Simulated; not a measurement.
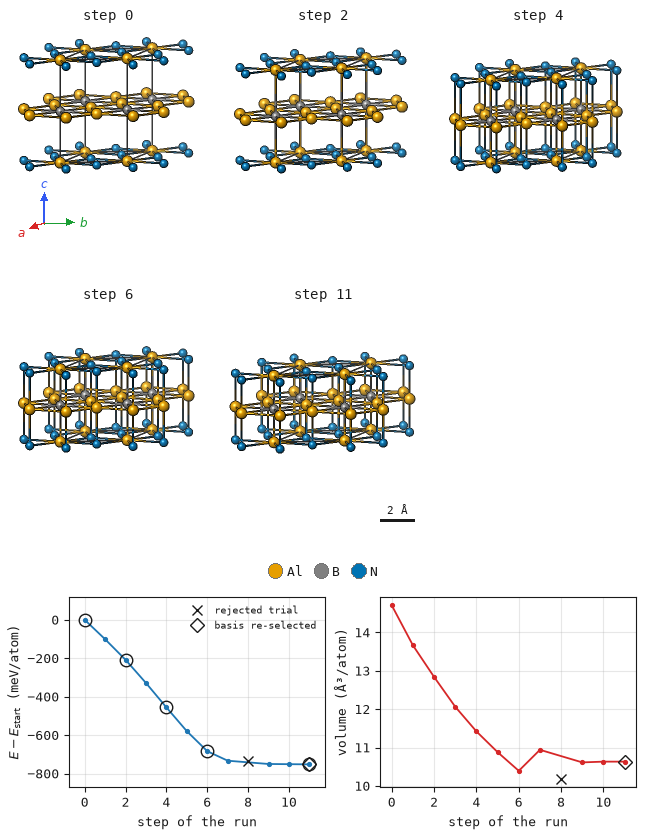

Frames of a relaxation of a crystal of Al₃BN₂ (a generated structure, set up in P6/mmm) (coarse preliminary run), marked on the history of the run. A ball-and-stick model of the cell of the calculation, seen slightly off an axis.

Method: DFT PBE, scalar-relativistic, plane waves, PAW.

Input file:
```yaml
crystal:
  lattice:
    - [4.04812486, 0.0, 0.0]
    - [-2.02406243, 3.50577897, 0.0]
    - [0.0, 0.0, 6.21706626]
  atoms:
    - { symbol: Al, position: [0.33333333, 0.66666667, 0.5] }
    - { symbol: Al, position: [0.66666667, 0.33333333, 0.5] }
    - { symbol: Al, position: [0.0, 0.0, 0.0] }
    - { symbol: B, position: [0.0, 0.0, 0.5] }
    - { symbol: "N", position: [0.33333333, 0.66666667, 0.0] }
    - { symbol: "N", position: [0.66666667, 0.33333333, 0.0] }
basis:
  ecutwfc: 420
kpoints:
  mp_grid: { grid: [6, 6, 4] }
hamiltonian:
  xc: pbe
scf:
  occupations: { method: gaussian, width: 0.1 }
  lower_state_search: "off"
output:
  forces: true
  stress: true
  eigenvalues: true
relax:
  adjacent_minimum: "off"
  f_tol: 0.04
  max_steps: 70
  cell: { stress_tol: 0.4 }
```

Command:
```bash
dft run input.yaml --threads 1 --pin off --max-ram 2560MiB --backend cpu --events-out ev --progress --plain --runs-dir out
```

Q: Describe the path.

A: No atom moves by more than 0.005 Å relative to the cell. Cell: a = b 4.048 → 4.276 Å (+5.6 %), c 6.217 → 4.030 Å (−35.2 %). Volume −27.7 %. Among the contacts that change: Al1–N5 3.109 → 2.015 Å, Al3–B4 3.109 → 2.015 Å, Al1–B4 2.337 → 2.469 Å, Al1–Al2 2.337 → 2.469 Å. New bonds form: Al1–N5 (3.11 → 2.01 Å), Al2–N6 (3.11 → 2.01 Å), Al3–B4 (3.11 → 2.01 Å). The space group stays P6/mmm (No. 191). After 9 accepted moves (11 points after the start) the energy has fallen by 752 meV per atom. All forces vanish by symmetry, so only the cell relaxes. Pressure: −12.11 GPa at the start and −0.04 GPa at the end. The line search rejected the trial step at point 8 of the run. At 1 point the geometry stayed and the basis and grid were re-selected for the new cell (energy shift of 0.9 meV per atom at most each time). From step 0 to 2: volume −12.7 %, energy −208 meV per atom. From step 2 to 4: volume −11.1 %, energy −248 meV per atom. From step 4 to 6: volume −9.0 %, energy −228 meV per atom. From step 6 to 11: volume +2.3 %, energy −68.3 meV per atom.

The PBE cell relaxation behind this (6 atoms in its input) took 28 s on one thread of Intel Xeon at 2.7 GHz, with a peak memory of 0.38 GiB. The host was shared, and the program was a development build.
